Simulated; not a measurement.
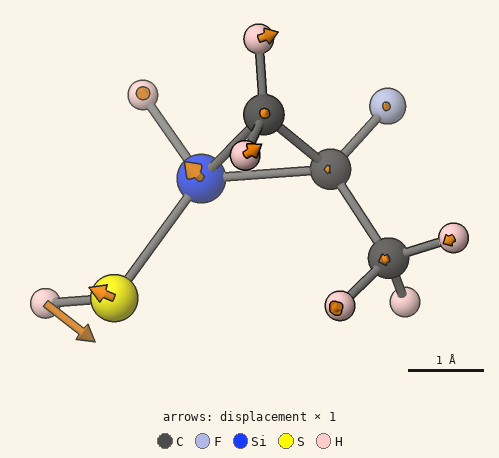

A relaxation of C₃H₇FSSi. The starting structure is drawn; orange arrows show the displacements, at their true length. The two geometries are superimposed by the best rigid fit.

Style: ball-and-stick. Shown at a tilt.

The run was meant to prepare an end point of a later path (torsion) calculation, from a guessed geometry; whether the relaxed structure still is that end point isn't judged here.

Computed with RKS PBE0-D4/6-31G. Settings: no spin polarisation; force threshold 0.015 eV/Å; at most 40 steps.

Which element moves most?

Answer. Hydrogen: up to 0.87 Å, against 0.41 Å for silicon.

Describe the change and its energy.

Answer. The largest move after the best rigid fit is that of an H atom, 0.87 Å. Largest moves by element: H 0.87 Å, Si 0.41 Å, S 0.39 Å, C 0.17 Å, F 0.09 Å. Among the contacts that change: C–Si 1.832 → 1.920 Å, S–Si 2.133 → 2.216 Å, C–H 1.157 → 1.088 Å, C–H 1.026 → 1.088 Å. Among the angles between lasting bonds that change: C–Si–H 101.9° → 119.4°, Si–C–H 110.7° → 120.0°, C–C–H 124.0° → 115.5°. Over 11 accepted moves (14 points after the start) the energy falls by 21.6 kcal/mol. Largest force component: 4.4 eV/Å at the start, 0.0074 eV/Å at the end. The line search rejected the trial steps at points 5, 8, 11 of the run, counted from 0.

Limits of the set-up: the basis has no polarisation functions, which atoms past neon need.

Time and hardware: the PBE0-D4/6-31G relaxation behind this (13 atoms in its input) needed 3.2 min of wall time on one thread of Intel Xeon at 2.5 GHz (Skylake/Cascade Lake), with a peak memory of 0.23 GiB. Command: `dft run input.yaml --threads 1 --pin off --max-ram 2048MiB --backend cpu --events-out ev --progress --plain --runs-dir out`. The host was shared, so the time is rough. The program was a development build.
